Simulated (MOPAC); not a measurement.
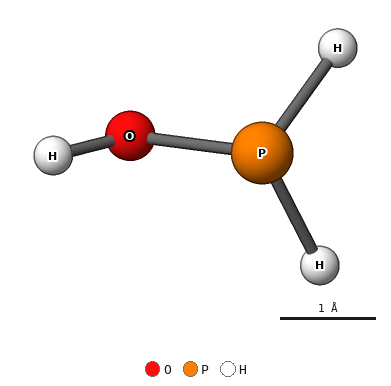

*The input geometry (ball-and-stick view, seen on its broad side).*

Bond lengths as drawn: H–O 1.02 Å, H–P 1.51 Å and O–P 1.68 Å.

PH$_{3}$O: geometry relaxation

System: PH$_{3}$O, multiplicity 3.
Method: PM7, unrestricted, dispersion built in (MOPAC 23.2.5).

The geometry was optimised with PM7.

### Input (run.mop)
```
UHF GNORM=0.05 CYCLES=200 TRIPLET PM7 AUX(PRECISION=9) THREADS=1
H3OP

O      0.355581 +1    -0.508066 +1     0.834248 +1
P      0.093736 +1     0.225893 +1    -0.653376 +1
H      1.084483 +1    -1.215302 +1     0.722868 +1
H     -1.323920 +1    -0.248779 +1    -0.896584 +1
H     -0.215076 +1     1.604896 +1    -0.115279 +1
```

Launch command:
```bash
mopac run.mop
```

### The program's output
```
MOPAC v23.2.5
PM7 CALCULATION RESULTS

 *  PM7        - The PM7 Hamiltonian to be used
 *  TRIPLET    - SPIN STATE DEFINED AS A TRIPLET
 *  UHF        - UNRESTRICTED HARTREE-FOCK CALCULATION
 *  THREADS=1  - MULTI-THREADING NOT USED
 *  CYCLES=    - DO A MAXIMUM OF 200 STEPS
 *  GNORM      - EXIT WHEN GRADIENT NORM DROPS BELOW 0.050
 *  AUX        - OUTPUT AUXILIARY INFORMATION
UHF GNORM=0.05 CYCLES=200 TRIPLET PM7 AUX(PRECISION=9) THREADS=1
 H3OP

   ATOM   CHEMICAL          X               Y               Z
  NUMBER   SYMBOL      (ANGSTROMS)     (ANGSTROMS)     (ANGSTROMS)

     1       O          0.35558100  *  -0.50806600  *   0.83424800  *
     2       P          0.09373600  *   0.22589300  *  -0.65337600  *
     3       H          1.08448300  *  -1.21530200  *   0.72286800  *
     4       H         -1.32392000  *  -0.24877900  *  -0.89658400  *
     5       H         -0.21507600  *   1.60489600  *  -0.11527900  *

          CARTESIAN COORDINATES

    NO.       ATOM           X           Y           Z

     1         O          0.3556     -0.5081      0.8342
     2         P          0.0937      0.2259     -0.6534
     3         H          1.0845     -1.2153      0.7229
     4         H         -1.3239     -0.2488     -0.8966
     5         H         -0.2151      1.6049     -0.1153

           Empirical Formula: H3 O P  =     5 atoms

      MOLECULAR POINT GROUP   :   C1

 TRIPLET STATE CALCULATION

          UHF CALCULATION, NO. OF ALPHA ELECTRONS =    8
                           NO. OF BETA  ELECTRONS =    6

          Geometry optimization using EF

          DIAGONAL MATRIX USED AS START HESSIAN
```

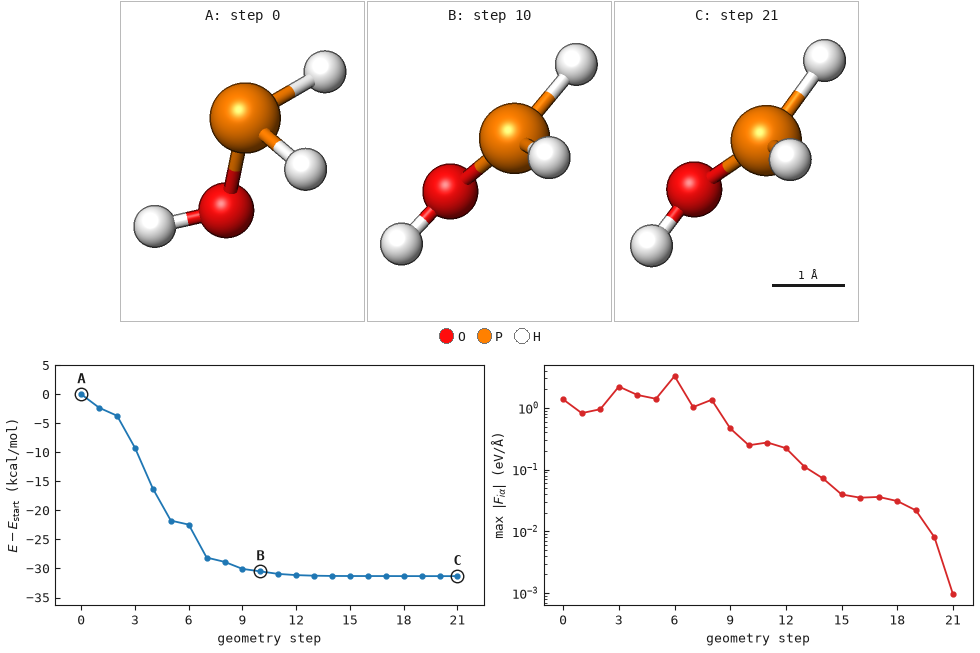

*Frames of the relaxation (ball-and-stick view, seen at a tilt) above the curves, on which the letters mark them (steps are counted from 0).*

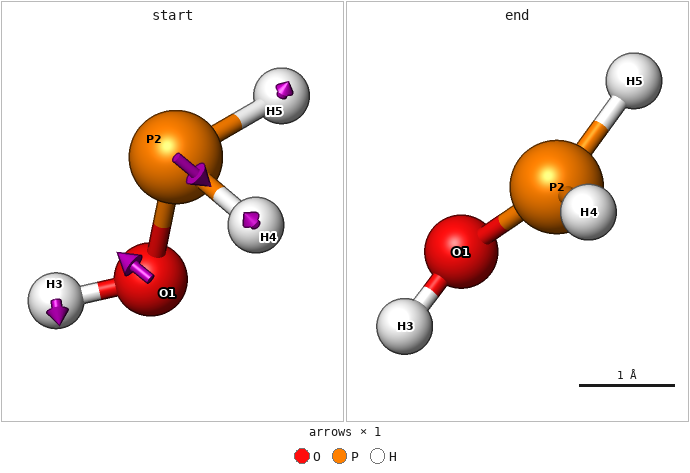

*Before (left) and after (right) the relaxation, at one scale (ball-and-stick view, seen at a tilt). The pink arrows give the displacements, at true length.*

Over 21 geometry steps the energy falls by 31.3 kcal/mol. Largest force component: 1.4 eV/Å at the start, 0.00095 eV/Å at the end. The atom that moves furthest after the best rigid fit is P2 (0.54 Å). Largest moves by element: P 0.54 Å, O 0.49 Å, H 0.29 Å. Among the contacts that change: O1–P2 1.679 → 1.553 Å, P2–H4 1.515 → 1.459 Å. Among the angles that change: O1–P2–H4 98.7° → 131.7°, O1–P2–H5 96.6° → 120.0°, P2–O1–H3 108.5° → 123.6°. (Atoms are counted from 1 in the order of the input.)

```
 CYCLE:     1 TIME:   0.008 TIME LEFT:  2.00D  GRAD.:    56.659 HEAT:  6.195907
 CYCLE:     2 TIME:   0.000 TIME LEFT:  2.00D  GRAD.:    28.869 HEAT:  3.877697
 CYCLE:     3 TIME:   0.004 TIME LEFT:  2.00D  GRAD.:    31.368 HEAT:  2.499099
 CYCLE:     4 TIME:   0.004 TIME LEFT:  2.00D  GRAD.:    86.836 HEAT: -3.031927
 CYCLE:     5 TIME:   0.004 TIME LEFT:  2.00D  GRAD.:    59.419 HEAT: -10.06134
 CYCLE:     6 TIME:   0.000 TIME LEFT:  2.00D  GRAD.:    55.929 HEAT: -15.55772
 CYCLE:     7 TIME:   0.004 TIME LEFT:  2.00D  GRAD.:   115.392 HEAT: -16.24740
 CYCLE:     8 TIME:   0.004 TIME LEFT:  2.00D  GRAD.:    34.416 HEAT: -21.92639
 CYCLE:     9 TIME:   0.000 TIME LEFT:  2.00D  GRAD.:    61.426 HEAT: -22.66240
 CYCLE:    10 TIME:   0.004 TIME LEFT:  2.00D  GRAD.:    19.601 HEAT: -23.87660
 CYCLE:    11 TIME:   0.004 TIME LEFT:  2.00D  GRAD.:    10.682 HEAT: -24.30470
 CYCLE:    12 TIME:   0.000 TIME LEFT:  2.00D  GRAD.:    12.370 HEAT: -24.74154
 CYCLE:    13 TIME:   0.004 TIME LEFT:  2.00D  GRAD.:     7.727 HEAT: -24.94774
 CYCLE:    14 TIME:   0.000 TIME LEFT:  2.00D  GRAD.:     5.004 HEAT: -25.04693
 CYCLE:    15 TIME:   0.004 TIME LEFT:  2.00D  GRAD.:     3.372 HEAT: -25.09135
 CYCLE:    16 TIME:   0.000 TIME LEFT:  2.00D  GRAD.:     1.970 HEAT: -25.10422
 CYCLE:    17 TIME:   0.004 TIME LEFT:  2.00D  GRAD.:     1.540 HEAT: -25.10781
 CYCLE:    18 TIME:   0.000 TIME LEFT:  2.00D  GRAD.:     1.355 HEAT: -25.11044
 CYCLE:    19 TIME:   0.004 TIME LEFT:  2.00D  GRAD.:     1.419 HEAT: -25.11683
 CYCLE:    20 TIME:   0.000 TIME LEFT:  2.00D  GRAD.:     0.994 HEAT: -25.11988
 CYCLE:    21 TIME:   0.004 TIME LEFT:  2.00D  GRAD.:     0.387 HEAT: -25.12148
 CYCLE:    22 TIME:   0.004 TIME LEFT:  2.00D  GRAD.:     0.046 HEAT: -25.12187

     GRADIENT =  0.04627 IS LESS THAN CUTOFF =  0.05000

 -------------------------------------------------------------------------------
 UHF GNORM=0.05 CYCLES=200 TRIPLET PM7 AUX(PRECISION=9) THREADS=1
 H3OP

     GEOMETRY OPTIMISED USING EIGENVECTOR FOLLOWING (EF).
     SCF FIELD WAS ACHIEVED

                              PM7 CALCULATION

          FINAL HEAT OF FORMATION =        -25.12187 KCAL/MOL =    -105.10989 KJ/MOL

          COSMO AREA              =         73.78 SQUARE ANGSTROMS
          COSMO VOLUME            =         54.71 CUBIC ANGSTROMS

          GRADIENT NORM           =          0.04627          =       0.02069 PER ATOM
          IONIZATION POTENTIAL    =          8.874708 EV
          ALPHA SOMO LUMO (EV)    =         -8.875  1.821
          BETA  SOMO LUMO (EV)    =        -12.196 -2.573
          NO. OF ALPHA ELECTRONS  =          8
          NO. OF BETA  ELECTRONS  =          6
          MOLECULAR WEIGHT        =         49.9969         POINT GROUP:  Cs

          MOLECULAR DIMENSIONS (Angstroms)

            Atom       Atom       Distance
            H     5    H     3     3.54492
            H     4    O     1     2.37852
            O     1    H     5     0.00037

          SCF CALCULATIONS        =         24

          WALL-CLOCK TIME         =      0.066 SECONDS
          COMPUTATION TIME        =      0.036 SECONDS

   ATOM   CHEMICAL          X               Y               Z
  NUMBER   SYMBOL      (ANGSTROMS)     (ANGSTROMS)     (ANGSTROMS)

     1       O          0.65868776  *  -0.47357538  *   0.71670034  *
     2       P         -0.13283594  *   0.23980135  *  -0.41240926  *
     3       H          0.66928554  *  -1.48672837  *   0.84745960  *
     4       H         -0.98314839  *  -0.27877252  *  -1.47900489  *
     5       H         -0.09227999  *   1.69179601  *  -0.52492617  *

                             CARTESIAN COORDINATES

   1    O        0.658687759    -0.473575377     0.716700335
   2    P       -0.132835939     0.239801355    -0.412409258
   3    H        0.669285540    -1.486728374     0.847459596
   4    H       -0.983148388    -0.278772519    -1.479004890
   5    H       -0.092279986     1.691796013    -0.524926172

           Empirical Formula: H3 O P  =     5 atoms

      MOLECULAR POINT GROUP   :   Cs

          ALPHA EIGENVALUES
 -47.14352 -32.39952 -19.05687 -16.80631 -15.28038 -14.70464  -9.57568  -8.87471
   1.82074   2.32368   4.55233 101.02256 101.37990 101.80260 101.94462 102.29040

           BETA EIGENVALUES
 -45.72844 -28.36534 -17.97654 -15.88870 -13.88879 -12.19616  -2.57268   0.45679
   2.23049   2.90441   5.52004 101.16577 101.50166 102.04104 102.06542 102.44076

              NET ATOMIC CHARGES AND DIPOLE CONTRIBUTIONS

  ATOM NO.   TYPE          CHARGE      No. of ELECS.   s-Pop       p-Pop       d-Pop
    1          O          -0.267368        6.2674     1.84048     4.42688
    2          P          -0.469807        5.4698     1.75913     3.65422     0.05646
    3          H           0.262357        0.7376     0.73764
    4          H           0.224519        0.7755     0.77548
    5          H           0.250298        0.7497     0.74970
 DIPOLE           X         Y         Z       TOTAL
 POINT-CHG.    -0.874    -0.073    -1.148     1.445
 HYBRID        -0.280     0.066    -0.378     0.475
 SUM           -1.154    -0.008    -1.526     1.913

          ATOMIC ORBITAL ELECTRON POPULATIONS

     Atom    s        px        py        pz      x^2-y^2     xz        z^2       yz        xy
    1  O   1.84048   1.57450   1.36686   1.48553
    2  P   1.75913   1.27223   1.14164   1.24035   0.01300   0.01273   0.01215   0.01203   0.00654
    3  H   0.73764
    4  H   0.77548
    5  H   0.74970

                    (SZ)    =    1.000000
                    (S**2)  =    2.003724

          ATOMIC ORBITAL SPIN POPULATIONS

    Atom   Total    s     px     py     pz   x^2-y^2  xz     z^2    yz     xy
         Atomic
    1  O  0.9529  0.102  0.389  0.037  0.425
    2  P  0.9794  0.058  0.481  0.081  0.357  0.000  0.000  0.001  0.000  0.000
    3  H  0.0598  0.060
    4  H -0.0096 -0.010
    5  H  0.0176  0.018

 *                    *
 * JOB ENDED NORMALLY *
 *                    *

 TOTAL JOB TIME:             0.07 SECONDS

 == MOPAC DONE ==
```

### Trajectory as extended XYZ (Å, eV, eV/Å), 22 frames, from step=0 to step=21
```
5
Properties=species:S:1:pos:R:3:forces:R:3 step=0 energy=0.26868
O     0.3556   -0.5081    0.8342    0.6086   0.4677   0.5889
P     0.0937    0.2259   -0.6534   -0.9283   1.0908  -0.8330
H     1.0845   -1.2153    0.7229    0.1387  -1.3752   0.5029
H    -1.3239   -0.2488   -0.8966    0.3048  -0.1985  -0.2008
H    -0.2151    1.6049   -0.1153   -0.1238   0.0152  -0.0580
5
Properties=species:S:1:pos:R:3:forces:R:3 step=1 energy=0.16815
O     0.3766   -0.5276    0.8965    0.4464   0.1823  -0.8239
P     0.0767    0.2562   -0.7067    0.1753   0.0088   0.5373
H     1.0894   -1.2885    0.7691   -0.3731  -0.1846   0.3101
H    -1.3162   -0.2605   -0.9129   -0.0575  -0.1160   0.0139
H    -0.2168    1.5995   -0.0977   -0.1912   0.1096  -0.0374
5
Properties=species:S:1:pos:R:3:forces:R:3 step=2 energy=0.10837
O     0.3816   -0.5166    0.8534    0.9526   0.0220  -0.3096
P     0.0752    0.2538   -0.6824   -0.0376  -0.1145   0.2684
H     1.0804   -1.3157    0.8248   -0.7690  -0.0244   0.1081
H    -1.3157   -0.2672   -0.9183    0.1073  -0.1193  -0.0979
H    -0.2200    1.6030   -0.1110   -0.2532   0.2362   0.0311
5
Properties=species:S:1:pos:R:3:forces:R:3 step=3 energy=-0.13148
O     0.4126   -0.4971    0.7741    2.2194  -0.5439  -0.5847
P     0.0639    0.2479   -0.6350   -1.3391  -0.3125   1.7527
H     1.0255   -1.3771    0.9473   -1.4660   0.7991  -0.1437
H    -1.3093   -0.2796   -0.9656    0.5208   0.0175  -0.6585
H    -0.2324    1.6318   -0.1329    0.0649   0.0398  -0.3658
5
Properties=species:S:1:pos:R:3:forces:R:3 step=4 energy=-0.43630
O     0.4403   -0.4961    0.7358    1.5136  -0.1335   0.1752
P     0.0473    0.2383   -0.5877   -1.6216  -0.0204   0.7284
H     0.9672   -1.3402    0.9567   -0.4935  -0.1801   0.0761
H    -1.2850   -0.2685   -1.0324    0.4486   0.0356  -0.6667
H    -0.2168    1.6330   -0.1853    0.1529   0.2983  -0.3129
5
Properties=species:S:1:pos:R:3:forces:R:3 step=5 energy=-0.67465
O     0.4953   -0.4945    0.7047    1.1865  -0.1521   1.3079
P     0.0098    0.2359   -0.5446   -1.4058   0.1161  -0.4070
H     0.8991   -1.3664    1.0171   -0.2437  -0.2488  -0.2858
H    -1.2499   -0.2588   -1.1493    0.3441   0.1160  -0.4040
H    -0.1950    1.6567   -0.2440    0.1189   0.1688  -0.2112
5
Properties=species:S:1:pos:R:3:forces:R:3 step=6 energy=-0.70455
O     0.5540   -0.5188    0.7505   -0.7889   3.2791  -1.5371
P    -0.0390    0.2450   -0.5352    0.2221  -1.6371   1.6359
H     0.8617   -1.3539    0.9794    0.4760  -2.2715   0.2297
H    -1.2142   -0.2288   -1.2711    0.0915   0.0274  -0.2890
H    -0.1569    1.6607   -0.3186   -0.0007   0.6021  -0.0395
5
Properties=species:S:1:pos:R:3:forces:R:3 step=7 energy=-0.95082
O     0.5993   -0.4788    0.7428   -0.0724   0.3751  -0.4943
P    -0.0704    0.2239   -0.5078   -0.0163  -0.3749   1.0319
H     0.8024   -1.4508    0.9862   -0.2693   0.2251  -0.4169
H    -1.1865   -0.2091   -1.3883    0.3633   0.1167   0.1192
H    -0.1313    1.6953   -0.3301   -0.0053  -0.3421  -0.2399
5
Properties=species:S:1:pos:R:3:forces:R:3 step=8 energy=-0.98274
O     0.6156   -0.4488    0.7383    0.5386  -0.6077   0.6050
P    -0.0888    0.1971   -0.4553   -1.3542   1.1598  -1.2359
H     0.7666   -1.4448    0.8781   -0.0303  -0.1007   0.0701
H    -1.1501   -0.1781   -1.4818    0.8074   0.0306   0.6699
H    -0.0955    1.6870   -0.4012    0.0385  -0.4820  -0.1091
5
Properties=species:S:1:pos:R:3:forces:R:3 step=9 energy=-1.03539
O     0.6232   -0.4600    0.7411    0.0918  -0.2468  -0.0989
P    -0.0960    0.2127   -0.4637   -0.4658   0.0050  -0.0375
H     0.7646   -1.4620    0.9042   -0.1335   0.2080  -0.1280
H    -1.1295   -0.1866   -1.4646    0.4646  -0.0390   0.3420
H    -0.1042    1.6711   -0.4092    0.0430   0.0727  -0.0777
5
Properties=species:S:1:pos:R:3:forces:R:3 step=10 energy=-1.05395
O     0.6269   -0.4642    0.7385    0.0235   0.0038  -0.1872
P    -0.1031    0.2163   -0.4576   -0.1314   0.0042   0.2483
H     0.7575   -1.4614    0.8962   -0.1119   0.0289  -0.0942
H    -1.0994   -0.1907   -1.4571    0.1639  -0.1621   0.0680
H    -0.1024    1.6713   -0.4318    0.0559   0.1251  -0.0349
5
Properties=species:S:1:pos:R:3:forces:R:3 step=11 energy=-1.07289
O     0.6493   -0.4676    0.7322   -0.1083  -0.0346  -0.2614
P    -0.1267    0.2231   -0.4322    0.1158   0.0544   0.2752
H     0.7232   -1.4782    0.8755   -0.0852   0.1369  -0.0680
H    -1.0357   -0.2038   -1.4899    0.0051  -0.2537  -0.0128
H    -0.0902    1.6772   -0.4940    0.0726   0.0970   0.0670
5
Properties=species:S:1:pos:R:3:forces:R:3 step=12 energy=-1.08184
O     0.6525   -0.4734    0.7213    0.0271   0.0931  -0.0378
P    -0.1332    0.2311   -0.4173    0.0331   0.1209   0.0362
H     0.7081   -1.4785    0.8666   -0.0700  -0.0531  -0.0398
H    -1.0001   -0.2303   -1.4897   -0.0569  -0.2228  -0.0604
H    -0.0872    1.6829   -0.5248    0.0665   0.0619   0.1017
5
Properties=species:S:1:pos:R:3:forces:R:3 step=13 energy=-1.08614
O     0.6587   -0.4758    0.7152    0.0412   0.0369   0.0282
P    -0.1400    0.2372   -0.4079    0.0013   0.0888  -0.0862
H     0.6917   -1.4851    0.8611   -0.0595   0.0098  -0.0430
H    -0.9772   -0.2555   -1.4966   -0.0158  -0.1114   0.0116
H    -0.0810    1.6901   -0.5403    0.0327  -0.0241   0.0894
5
Properties=species:S:1:pos:R:3:forces:R:3 step=14 energy=-1.08806
O     0.6573   -0.4757    0.7132    0.0683   0.0186   0.0719
P    -0.1392    0.2400   -0.4084    0.0082   0.0155  -0.0597
H     0.6873   -1.4857    0.8578   -0.0538   0.0150  -0.0411
H    -0.9743   -0.2724   -1.4892   -0.0166  -0.0228  -0.0026
H    -0.0782    1.6920   -0.5335   -0.0060  -0.0263   0.0315
5
Properties=species:S:1:pos:R:3:forces:R:3 step=15 energy=-1.08862
O     0.6576   -0.4739    0.7150    0.0354  -0.0048   0.0261
P    -0.1390    0.2393   -0.4098    0.0316  -0.0027  -0.0192
H     0.6850   -1.4857    0.8526   -0.0396   0.0234  -0.0209
H    -0.9771   -0.2756   -1.4885   -0.0019   0.0080   0.0103
H    -0.0754    1.6913   -0.5279   -0.0256  -0.0239   0.0037
5
Properties=species:S:1:pos:R:3:forces:R:3 step=16 energy=-1.08878
O     0.6572   -0.4728    0.7162    0.0261  -0.0098   0.0086
P    -0.1381    0.2387   -0.4110    0.0351  -0.0114  -0.0026
H     0.6845   -1.4850    0.8497   -0.0318   0.0123  -0.0074
H    -0.9799   -0.2752   -1.4870   -0.0005   0.0090   0.0077
H    -0.0756    1.6897   -0.5247   -0.0290  -0.0002  -0.0062
5
Properties=species:S:1:pos:R:3:forces:R:3 step=17 energy=-1.08889
O     0.6573   -0.4724    0.7168    0.0174  -0.0095  -0.0039
P    -0.1374    0.2384   -0.4115    0.0361  -0.0099   0.0058
H     0.6828   -1.4848    0.8478   -0.0249   0.0040   0.0010
H    -0.9811   -0.2749   -1.4860   -0.0012   0.0052   0.0052
H    -0.0768    1.6891   -0.5239   -0.0274   0.0102  -0.0081
5
Properties=species:S:1:pos:R:3:forces:R:3 step=18 energy=-1.08917
O     0.6582   -0.4720    0.7179   -0.0063  -0.0048  -0.0261
P    -0.1350    0.2384   -0.4123    0.0287  -0.0065   0.0190
H     0.6749   -1.4852    0.8438   -0.0030  -0.0140   0.0178
H    -0.9830   -0.2758   -1.4821   -0.0046  -0.0056  -0.0029
H    -0.0841    1.6886   -0.5236   -0.0148   0.0310  -0.0077
5
Properties=species:S:1:pos:R:3:forces:R:3 step=19 energy=-1.08930
O     0.6584   -0.4725    0.7175   -0.0062  -0.0012  -0.0175
P    -0.1340    0.2389   -0.4124    0.0186  -0.0028   0.0144
H     0.6720   -1.4858    0.8449    0.0005  -0.0121   0.0126
H    -0.9832   -0.2770   -1.4805   -0.0049  -0.0058  -0.0046
H    -0.0878    1.6897   -0.5241   -0.0080   0.0219  -0.0048
5
Properties=species:S:1:pos:R:3:forces:R:3 step=20 energy=-1.08937
O     0.6589   -0.4740    0.7163   -0.0001   0.0021   0.0080
P    -0.1323    0.2402   -0.4124   -0.0071   0.0014  -0.0052
H     0.6675   -1.4872    0.8485    0.0019   0.0033  -0.0054
H    -0.9830   -0.2796   -1.4783    0.0010   0.0011   0.0011
H    -0.0946    1.6927   -0.5254    0.0042  -0.0080   0.0016
5
Properties=species:S:1:pos:R:3:forces:R:3 step=21 energy=-1.08939
O     0.6587   -0.4736    0.7167   -0.0006   0.0005   0.0006
P    -0.1328    0.2398   -0.4124    0.0004   0.0003   0.0005
H     0.6693   -1.4867    0.8475    0.0006  -0.0010  -0.0001
H    -0.9831   -0.2788   -1.4790   -0.0004  -0.0005  -0.0004
H    -0.0923    1.6918   -0.5249    0.0001   0.0006  -0.0006
```

### Summary

- outcome: converged
- heat of formation: −25.12 kcal/mol
- basis functions: 16
- largest force: 0.001 eV/Å
- ⟨S²⟩: 2.004
- dipole moment: 1.91 D
- hardware: 1 thread of Arm Neoverse V2, 24 GiB of memory available, shared host
- peak memory: 0.12 GiB

### Remarks

MOPAC's energies along a path are heats of formation.
